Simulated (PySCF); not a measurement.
# C₃H₅GeNSe: core binding energies at several levels of theory, part 2 of 3

PySCF 2.14.0. Atoms count from 0.

## (6) Core holes by ΔSCF: PBE, X2C

Job settings and geometry (Å):

```
{"job": {"kind": "xps", "xc": "PBE"}, "charge": 0, "multiplicity": 1}
Ge    -1.959612    -0.261164     0.195157
C     -0.043267    -0.276989    -0.212032
C      0.916761     0.638873     0.339976
C      2.184643     0.414429    -0.116883
Se     2.170952    -1.007280    -1.291293
N      0.380199    -1.185735    -1.055730
H     -2.154305    -0.280457     1.723543
H     -2.613950    -1.489063    -0.445749
H     -2.588775     1.031961    -0.357185
H      0.661741     1.427647     1.050422
H      3.087291     0.966564     0.146950
```

Level: delta-SCF UKS PBE, pcX-2 on the ionised atom, pcseg-1 elsewhere, spin-free X2C.

Standard output:

```text
ground state, core basis on atom 1 (C), 166 functions
  cycle   1  E = -4688.50476594  |g| = 3.97e-01
  cycle   2  E = -4688.34474412  |g| = 8.31e-01
  cycle   3  E = -4688.53400277  |g| = 2.16e-01
  cycle   4  E = -4688.54586724  |g| = 8.90e-02
  cycle   5  E = -4688.54757273  |g| = 4.24e-02
  cycle   6  E = -4688.54807363  |g| = 1.54e-02
  cycle   7  E = -4688.54812418  |g| = 5.00e-03
  cycle   8  E = -4688.54812716  |g| = 7.06e-04
  cycle   9  E = -4688.54812704  |g| = 3.81e-04
  E(ground) = -4688.55607723 Eh
hole in C 1s of atom 1
  cycle   1  E = -4677.29578676  |g| = 1.54e+00
  cycle   2  E = -4674.77711421  |g| = 2.71e+00
  cycle   3  E = -4677.39515787  |g| = 8.93e-01
  cycle   4  E = -4677.42625380  |g| = 9.27e-01
  cycle   5  E = -4677.84286633  |g| = 2.87e-01
  cycle   6  E = -4677.86839337  |g| = 1.85e-01
  cycle   7  E = -4677.88718718  |g| = 3.37e-02
  cycle   8  E = -4677.88768843  |g| = 9.40e-03
  cycle   9  E = -4677.88771932  |g| = 4.99e-03
  cycle  10  E = -4677.88773405  |g| = 1.46e-03
  cycle  11  E = -4677.88773783  |g| = 2.53e-04
  E(ion) = -4677.89564602 Eh   <S^2> = 0.7684   hole on atom = 1.000   binding energy = 290.085 eV
ground state, core basis on atom 2 (C), 166 functions
  cycle   1  E = -4688.54494179  |g| = 7.77e-02
  cycle   2  E = -4688.54440613  |g| = 5.52e-02
  cycle   3  E = -4688.54456941  |g| = 4.80e-02
  cycle   4  E = -4688.54512108  |g| = 1.02e-02
  cycle   5  E = -4688.54514344  |g| = 1.98e-03
  cycle   6  E = -4688.54514530  |g| = 6.56e-04
  cycle   7  E = -4688.54514737  |g| = 2.92e-04
  E(ground) = -4688.55310108 Eh
hole in C 1s of atom 2
  cycle   1  E = -4677.31641137  |g| = 1.54e+00
  cycle   2  E = -4675.18461865  |g| = 2.57e+00
  cycle   3  E = -4677.43752808  |g| = 8.80e-01
  cycle   4  E = -4677.53646987  |g| = 8.18e-01
  cycle   5  E = -4677.86960366  |g| = 2.20e-01
  cycle   6  E = -4677.88719843  |g| = 1.40e-01
  cycle   7  E = -4677.89840668  |g| = 2.53e-02
  cycle   8  E = -4677.89868929  |g| = 9.19e-03
  cycle   9  E = -4677.89872157  |g| = 4.56e-03
  cycle  10  E = -4677.89873303  |g| = 1.02e-03
  cycle  11  E = -4677.89873463  |g| = 2.34e-04
  E(ion) = -4677.90665229 Eh   <S^2> = 0.7645   hole on atom = 1.000   binding energy = 289.705 eV
ground state, core basis on atom 3 (C), 166 functions
  cycle   1  E = -4688.54643782  |g| = 7.61e-02
  cycle   2  E = -4688.54535816  |g| = 6.84e-02
  cycle   3  E = -4688.54487020  |g| = 7.97e-02
  cycle   4  E = -4688.54645254  |g| = 2.57e-02
  cycle   5  E = -4688.54661884  |g| = 2.68e-03
  cycle   6  E = -4688.54661900  |g| = 1.17e-03
  cycle   7  E = -4688.54662134  |g| = 2.82e-04
  E(ground) = -4688.55467497 Eh
hole in C 1s of atom 3
  cycle   1  E = -4677.29233304  |g| = 1.54e+00
  cycle   2  E = -4674.50147285  |g| = 2.74e+00
  cycle   3  E = -4677.45122570  |g| = 8.87e-01
  cycle   4  E = -4677.41762984  |g| = 9.22e-01
  cycle   5  E = -4677.85391030  |g| = 2.37e-01
  cycle   6  E = -4677.86945174  |g| = 1.59e-01
  cycle   7  E = -4677.87799707  |g| = 9.74e-02
  cycle   8  E = -4677.88433533  |g| = 2.91e-02
  cycle   9  E = -4677.88475658  |g| = 5.11e-03
  cycle  10  E = -4677.88477234  |g| = 1.85e-03
  cycle  11  E = -4677.88477420  |g| = 5.88e-04
  cycle  12  E = -4677.88477573  |g| = 1.82e-04
  E(ion) = -4677.89277840 Eh   <S^2> = 0.7698   hole on atom = 1.000   binding energy = 290.125 eV
ground state, core basis on atom 5 (N), 166 functions
  cycle   1  E = -4688.55791210  |g| = 1.00e-01
  cycle   2  E = -4688.55286419  |g| = 1.48e-01
  cycle   3  E = -4688.55599276  |g| = 9.88e-02
  cycle   4  E = -4688.55841079  |g| = 1.27e-02
  cycle   5  E = -4688.55844716  |g| = 4.80e-03
  cycle   6  E = -4688.55845304  |g| = 8.05e-04
  cycle   7  E = -4688.55845284  |g| = 4.21e-04
  E(ground) = -4688.56630007 Eh
hole in N 1s of atom 5
  cycle   1  E = -4672.98683089  |g| = 1.89e+00
  cycle   2  E = -4670.78321367  |g| = 2.82e+00
  cycle   3  E = -4673.29736717  |g| = 8.90e-01
  cycle   4  E = -4673.30955637  |g| = 8.30e-01
  cycle   5  E = -4673.69911241  |g| = 2.26e-01
  cycle   6  E = -4673.71941786  |g| = 8.39e-02
  cycle   7  E = -4673.72036216  |g| = 6.21e-02
  cycle   8  E = -4673.72281150  |g| = 1.14e-02
  cycle   9  E = -4673.72290129  |g| = 2.87e-03
  cycle  10  E = -4673.72290523  |g| = 1.29e-03
  cycle  11  E = -4673.72290475  |g| = 2.96e-04
  E(ion) = -4673.73069166 Eh   <S^2> = 0.7664   hole on atom = 1.000   binding energy = 403.697 eV
```

Wall time 18 s (1 thread of Intel Xeon Platinum 8488C, shared host); peak memory 0.58 GiB.

Binding energies by hole, beside the orbital energy of the ground state; the difference holds orbital relaxation and, for a density functional, its self-interaction error:

| hole | stands for | environment | ΔSCF (eV) | −ε (eV) | ⟨S²⟩ |
| --- | --- | --- | --- | --- | --- |
| C1s on C1 | C1 | substituted aromatic carbon next to a ring nitrogen | 290.09 | 270.3 | 0.768 |
| C1s on C2 | C2 | aromatic CH | 289.70 | 269.7 | 0.764 |
| C1s on C3 | C3 | aromatic CH next to the ring selenium | 290.12 | 270.4 | 0.770 |
| N1s on N5 | N5 | pyridine-type nitrogen of an azole | 403.70 | 381.3 | 0.766 |

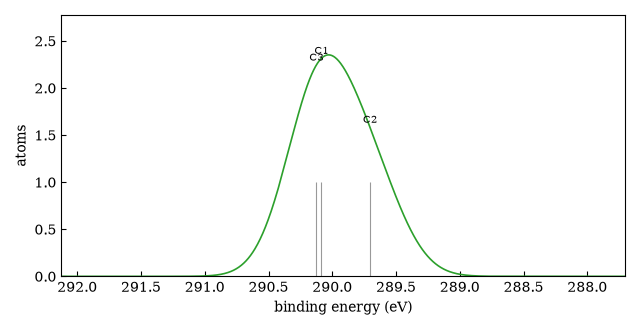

The C1s photoelectron lines, weighted by the number of atoms. Lines are broadened to a width of 0.60 eV (Gaussian).

## (7) Core-electron binding energies: HF, X2C

Same as in step 6 but for these lines:

```diff
@@ -1,2 +1,2 @@
-{"job": {"kind": "xps", "xc": "PBE"}, "charge": 0, "multiplicity": 1}
+{"job": {"kind": "xps", "xc": "HF"}, "charge": 0, "multiplicity": 1}
 Ge    -1.959612    -0.261164     0.195157
```

Level: delta-SCF UKS HF, pcX-2 on the ionised atom, pcseg-1 elsewhere, spin-free X2C.

Standard output:

```text
ground state, core basis on atom 1 (C), 166 functions
  cycle   1  E = -4684.76819557  |g| = 4.56e-01
  cycle   2  E = -4684.83443950  |g| = 2.54e-01
  cycle   3  E = -4684.85153546  |g| = 8.92e-02
  cycle   4  E = -4684.85451058  |g| = 2.91e-02
  cycle   5  E = -4684.85483063  |g| = 9.62e-03
  cycle   6  E = -4684.85491250  |g| = 4.65e-03
  cycle   7  E = -4684.85494176  |g| = 2.00e-03
  cycle   8  E = -4684.85494782  |g| = 1.03e-03
  cycle   9  E = -4684.85494877  |g| = 2.87e-04
  E(ground) = -4684.85494877 Eh
hole in C 1s of atom 1
  cycle   1  E = -4673.56495753  |g| = 1.51e+00
  cycle   2  E = -4673.69170241  |g| = 1.11e+00
  cycle   3  E = -4674.13496531  |g| = 1.93e-01
  cycle   4  E = -4674.15320799  |g| = 5.44e-02
  cycle   5  E = -4674.15542318  |g| = 2.87e-02
  cycle   6  E = -4674.15647320  |g| = 1.91e-02
  cycle   7  E = -4674.15760438  |g| = 1.64e-02
  cycle   8  E = -4674.15885634  |g| = 1.48e-02
  cycle   9  E = -4674.16001992  |g| = 1.43e-02
  cycle  10  E = -4674.16157886  |g| = 1.36e-02
  cycle  11  E = -4674.16480982  |g| = 9.46e-03
  cycle  12  E = -4674.16515056  |g| = 8.50e-03
  cycle  13  E = -4674.16591459  |g| = 3.76e-03
  cycle  14  E = -4674.16586177  |g| = 3.19e-03
  cycle  15  E = -4674.16595605  |g| = 1.07e-03
  cycle  16  E = -4674.16596029  |g| = 7.30e-04
  cycle  17  E = -4674.16596293  |g| = 4.24e-04
  E(ion) = -4674.16596293 Eh   <S^2> = 1.2756   hole on atom = 1.000   binding energy = 290.862 eV
ground state, core basis on atom 2 (C), 166 functions
  cycle   1  E = -4684.84968040  |g| = 3.10e-02
  cycle   2  E = -4684.84981458  |g| = 8.84e-03
  cycle   3  E = -4684.84983228  |g| = 4.54e-03
  cycle   4  E = -4684.84983794  |g| = 9.28e-04
  cycle   5  E = -4684.84983827  |g| = 4.15e-04
  E(ground) = -4684.84983827 Eh
hole in C 1s of atom 2
  cycle   1  E = -4673.59067425  |g| = 1.51e+00
  cycle   2  E = -4673.82613593  |g| = 9.69e-01
  cycle   3  E = -4674.15711917  |g| = 1.76e-01
  cycle   4  E = -4674.17080016  |g| = 6.95e-02
  cycle   5  E = -4674.17358637  |g| = 2.41e-02
  cycle   6  E = -4674.17444708  |g| = 1.40e-02
  cycle   7  E = -4674.17498683  |g| = 8.84e-03
  cycle   8  E = -4674.17526524  |g| = 6.33e-03
  cycle   9  E = -4674.17544371  |g| = 5.21e-03
  cycle  10  E = -4674.17563419  |g| = 4.56e-03
  cycle  11  E = -4674.17580748  |g| = 4.22e-03
  cycle  12  E = -4674.17597913  |g| = 3.91e-03
  cycle  13  E = -4674.17627448  |g| = 3.18e-03
  cycle  14  E = -4674.17654424  |g| = 1.65e-03
  cycle  15  E = -4674.17654513  |g| = 1.35e-03
  cycle  16  E = -4674.17656777  |g| = 8.58e-04
  cycle  17  E = -4674.17657330  |g| = 6.03e-04
  cycle  18  E = -4674.17657544  |g| = 4.35e-04
  E(ion) = -4674.17657544 Eh   <S^2> = 0.9549   hole on atom = 1.000   binding energy = 290.434 eV
ground state, core basis on atom 3 (C), 166 functions
  cycle   1  E = -4684.85265618  |g| = 3.08e-02
  cycle   2  E = -4684.85277795  |g| = 8.91e-03
  cycle   3  E = -4684.85279352  |g| = 5.17e-03
  cycle   4  E = -4684.85280041  |g| = 6.10e-04
  cycle   5  E = -4684.85280059  |g| = 3.36e-04
  E(ground) = -4684.85280059 Eh
hole in C 1s of atom 3
  cycle   1  E = -4673.55650334  |g| = 1.50e+00
  cycle   2  E = -4673.72991282  |g| = 1.07e+00
  cycle   3  E = -4674.13473673  |g| = 1.86e-01
  cycle   4  E = -4674.15055268  |g| = 8.08e-02
  cycle   5  E = -4674.15428786  |g| = 2.82e-02
  cycle   6  E = -4674.15593556  |g| = 2.00e-02
  cycle   7  E = -4674.15746467  |g| = 1.65e-02
  cycle   8  E = -4674.15860412  |g| = 1.51e-02
  cycle   9  E = -4674.15980681  |g| = 1.44e-02
  cycle  10  E = -4674.16168272  |g| = 1.33e-02
  cycle  11  E = -4674.16433857  |g| = 9.62e-03
  cycle  12  E = -4674.16508891  |g| = 7.22e-03
  cycle  13  E = -4674.16563276  |g| = 3.83e-03
  cycle  14  E = -4674.16551995  |g| = 4.72e-03
  cycle  15  E = -4674.16573650  |g| = 1.79e-03
  cycle  16  E = -4674.16576107  |g| = 8.55e-04
  cycle  17  E = -4674.16576554  |g| = 4.52e-04
  E(ion) = -4674.16576554 Eh   <S^2> = 1.3221   hole on atom = 1.000   binding energy = 290.809 eV
ground state, core basis on atom 5 (N), 166 functions
  cycle   1  E = -4684.86570670  |g| = 4.22e-02
  cycle   2  E = -4684.86593650  |g| = 1.82e-02
  cycle   3  E = -4684.86600396  |g| = 9.19e-03
  cycle   4  E = -4684.86602454  |g| = 1.05e-03
  cycle   5  E = -4684.86602496  |g| = 4.70e-04
  E(ground) = -4684.86602496 Eh
hole in N 1s of atom 5
  cycle   1  E = -4669.26321431  |g| = 1.85e+00
  cycle   2  E = -4669.46537687  |g| = 1.33e+00
  cycle   3  E = -4669.99551045  |g| = 1.80e-01
  cycle   4  E = -4670.01055098  |g| = 5.82e-02
  cycle   5  E = -4670.01290869  |g| = 2.59e-02
  cycle   6  E = -4670.01404812  |g| = 1.42e-02
  cycle   7  E = -4670.01460640  |g| = 8.45e-03
  cycle   8  E = -4670.01482595  |g| = 6.09e-03
  cycle   9  E = -4670.01499497  |g| = 3.92e-03
  cycle  10  E = -4670.01510002  |g| = 2.61e-03
  cycle  11  E = -4670.01514537  |g| = 1.91e-03
  cycle  12  E = -4670.01517622  |g| = 1.24e-03
  cycle  13  E = -4670.01519209  |g| = 6.75e-04
  cycle  14  E = -4670.01519545  |g| = 4.16e-04
  E(ion) = -4670.01519545 Eh   <S^2> = 0.8547   hole on atom = 1.000   binding energy = 404.112 eV
```

Wall time 44 s (1 thread of Intel Xeon Platinum 8488C, shared host); peak memory 0.7 GiB.

The holes in one table. −ε is the ground-state orbital energy:

| hole | stands for | environment | ΔSCF (eV) | −ε (eV) | ⟨S²⟩ |
| --- | --- | --- | --- | --- | --- |
| C1s on C1 | C1 | substituted aromatic carbon next to a ring nitrogen | 290.86 (doubtful) | 307.2 | 1.276 |
| C1s on C2 | C2 | aromatic CH | 290.43 (doubtful) | 306.4 | 0.955 |
| C1s on C3 | C3 | aromatic CH next to the ring selenium | 290.81 (doubtful) | 307.4 | 1.322 |
| N1s on N5 | N5 | pyridine-type nitrogen of an azole | 404.11 (doubtful) | 424.6 | 0.855 |

Doubtful: the ion did not converge, its hole moved, or its ⟨S²⟩ is well above 0.75.

## (8) X-ray photoelectron lines: SCAN, X2C

Same as in step 7 but for these lines:

```diff
@@ -1,2 +1,2 @@
-{"job": {"kind": "xps", "xc": "HF"}, "charge": 0, "multiplicity": 1}
+{"job": {"kind": "xps", "basis": "pcX-1"}, "charge": 0, "multiplicity": 1}
 Ge    -1.959612    -0.261164     0.195157
```

Method: delta-SCF UKS SCAN, pcX-1 on the ionised atom, pcseg-1 elsewhere, spin-free X2C.

Standard output:

```text
ground state, core basis on atom 1 (C), 145 functions
  cycle   1  E = -4689.35355044  |g| = 3.69e-01
  cycle   2  E = -4689.26270875  |g| = 6.65e-01
  cycle   3  E = -4689.37819005  |g| = 2.02e-01
  cycle   4  E = -4689.38864699  |g| = 7.07e-02
  cycle   5  E = -4689.38979304  |g| = 3.28e-02
  cycle   6  E = -4689.39010465  |g| = 1.26e-02
  cycle   7  E = -4689.39013898  |g| = 4.30e-03
  cycle   8  E = -4689.39014326  |g| = 8.25e-04
  cycle   9  E = -4689.39014316  |g| = 4.81e-04
  E(ground) = -4689.54002474 Eh
hole in C 1s of atom 1
  cycle   1  E = -4678.10025663  |g| = 1.52e+00
  cycle   2  E = -4676.16567986  |g| = 2.40e+00
  cycle   3  E = -4678.24646052  |g| = 8.55e-01
  cycle   4  E = -4678.39453093  |g| = 7.42e-01
  cycle   5  E = -4678.65888712  |g| = 2.63e-01
  cycle   6  E = -4678.68515132  |g| = 1.33e-01
  cycle   7  E = -4678.69551058  |g| = 2.54e-02
  cycle   8  E = -4678.69582555  |g| = 9.79e-03
  cycle   9  E = -4678.69588373  |g| = 5.29e-03
  cycle  10  E = -4678.69591806  |g| = 3.01e-03
  cycle  11  E = -4678.69593952  |g| = 1.57e-03
  cycle  12  E = -4678.69595325  |g| = 8.06e-04
  cycle  13  E = -4678.69595683  |g| = 3.86e-04
  E(ion) = -4678.84501124 Eh   <S^2> = 0.7915   hole on atom = 1.000   binding energy = 291.026 eV
ground state, core basis on atom 2 (C), 145 functions
  cycle   1  E = -4689.39106528  |g| = 4.69e-02
  cycle   2  E = -4689.39013917  |g| = 7.55e-02
  cycle   3  E = -4689.39152392  |g| = 8.77e-03
  cycle   4  E = -4689.39152636  |g| = 9.58e-03
  cycle   5  E = -4689.39155485  |g| = 1.54e-03
  cycle   6  E = -4689.39155448  |g| = 9.73e-04
  cycle   7  E = -4689.39155506  |g| = 1.01e-04
  E(ground) = -4689.54164267 Eh
hole in C 1s of atom 2
  cycle   1  E = -4678.12594424  |g| = 1.52e+00
  cycle   2  E = -4676.58614717  |g| = 2.23e+00
  cycle   3  E = -4678.32047369  |g| = 8.05e-01
  cycle   4  E = -4678.48594759  |g| = 6.34e-01
  cycle   5  E = -4678.69332881  |g| = 1.84e-01
  cycle   6  E = -4678.70601208  |g| = 1.05e-01
  cycle   7  E = -4678.71249410  |g| = 1.80e-02
  cycle   8  E = -4678.71266385  |g| = 8.50e-03
  cycle   9  E = -4678.71271546  |g| = 5.37e-03
  cycle  10  E = -4678.71274448  |g| = 3.18e-03
  cycle  11  E = -4678.71277584  |g| = 1.76e-03
  cycle  12  E = -4678.71279311  |g| = 8.61e-04
  cycle  13  E = -4678.71279368  |g| = 3.25e-04
  E(ion) = -4678.86237820 Eh   <S^2> = 0.7835   hole on atom = 1.000   binding energy = 290.598 eV
ground state, core basis on atom 3 (C), 145 functions
  cycle   1  E = -4689.38959322  |g| = 5.15e-02
  cycle   2  E = -4689.38718695  |g| = 1.06e-01
  cycle   3  E = -4689.39007287  |g| = 2.13e-02
  cycle   4  E = -4689.39019024  |g| = 8.80e-03
  cycle   5  E = -4689.39020504  |g| = 3.62e-03
  cycle   6  E = -4689.39020918  |g| = 1.07e-03
  cycle   7  E = -4689.39020611  |g| = 3.92e-04
  E(ground) = -4689.54039363 Eh
hole in C 1s of atom 3
  cycle   1  E = -4678.09778467  |g| = 1.52e+00
  cycle   2  E = -4676.20981285  |g| = 2.37e+00
  cycle   3  E = -4678.29098531  |g| = 8.74e-01
  cycle   4  E = -4678.45501976  |g| = 6.62e-01
  cycle   5  E = -4678.67316162  |g| = 2.05e-01
  cycle   6  E = -4678.68302580  |g| = 1.37e-01
  cycle   7  E = -4678.69438323  |g| = 5.35e-02
  cycle   8  E = -4678.69610083  |g| = 1.69e-02
  cycle   9  E = -4678.69629617  |g| = 5.28e-03
  cycle  10  E = -4678.69637166  |g| = 4.00e-03
  cycle  11  E = -4678.69642683  |g| = 2.54e-03
  cycle  12  E = -4678.69645467  |g| = 1.52e-03
  cycle  13  E = -4678.69645716  |g| = 7.11e-04
  cycle  14  E = -4678.69645701  |g| = 3.55e-04
  E(ion) = -4678.84550617 Eh   <S^2> = 0.8041   hole on atom = 1.000   binding energy = 291.023 eV
ground state, core basis on atom 5 (N), 145 functions
  cycle   1  E = -4689.39028767  |g| = 5.35e-02
  cycle   2  E = -4689.38568389  |g| = 1.42e-01
  cycle   3  E = -4689.39084200  |g| = 1.52e-02
  cycle   4  E = -4689.39088391  |g| = 8.87e-03
  cycle   5  E = -4689.39090173  |g| = 1.80e-03
  cycle   6  E = -4689.39090478  |g| = 5.71e-04
  cycle   7  E = -4689.39090451  |g| = 2.00e-04
  E(ground) = -4689.53948073 Eh
hole in N 1s of atom 5
  cycle   1  E = -4673.78557275  |g| = 1.87e+00
  cycle   2  E = -4672.12121453  |g| = 2.51e+00
  cycle   3  E = -4674.12249759  |g| = 8.72e-01
  cycle   4  E = -4674.28921757  |g| = 6.13e-01
  cycle   5  E = -4674.50091683  |g| = 2.06e-01
  cycle   6  E = -4674.51940124  |g| = 7.09e-02
  cycle   7  E = -4674.52080983  |g| = 4.71e-02
  cycle   8  E = -4674.52225089  |g| = 9.53e-03
  cycle   9  E = -4674.52232600  |g| = 4.35e-03
  cycle  10  E = -4674.52235069  |g| = 2.93e-03
  cycle  11  E = -4674.52236679  |g| = 1.94e-03
  cycle  12  E = -4674.52238536  |g| = 1.27e-03
  cycle  13  E = -4674.52239182  |g| = 5.10e-04
  cycle  14  E = -4674.52239623  |g| = 2.37e-04
  E(ion) = -4674.67111841 Eh   <S^2> = 0.7866   hole on atom = 1.000   binding energy = 404.589 eV
```

Run time: 24 s. Hardware: 1 thread of Intel Xeon Platinum 8488C, shared host; peak memory 0.58 GiB.

The holes in one table. −ε is the ground-state orbital energy:

| hole | stands for | environment | ΔSCF (eV) | −ε (eV) | ⟨S²⟩ |
| --- | --- | --- | --- | --- | --- |
| C1s on C1 | C1 | substituted aromatic carbon next to a ring nitrogen | 291.03 | 274.8 | 0.792 |
| C1s on C2 | C2 | aromatic CH | 290.60 | 274.2 | 0.783 |
| C1s on C3 | C3 | aromatic CH next to the ring selenium | 291.02 | 274.9 | 0.804 |
| N1s on N5 | N5 | pyridine-type nitrogen of an azole | 404.59 | 386.4 | 0.787 |

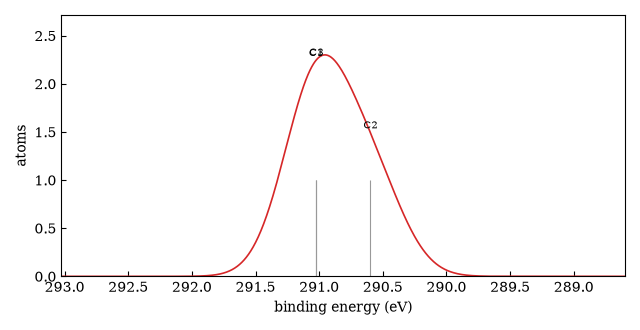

The C1s photoelectron lines, weighted by the number of atoms. Lines are broadened to a width of 0.60 eV (Gaussian).

(Continued in part 3 of 3.)
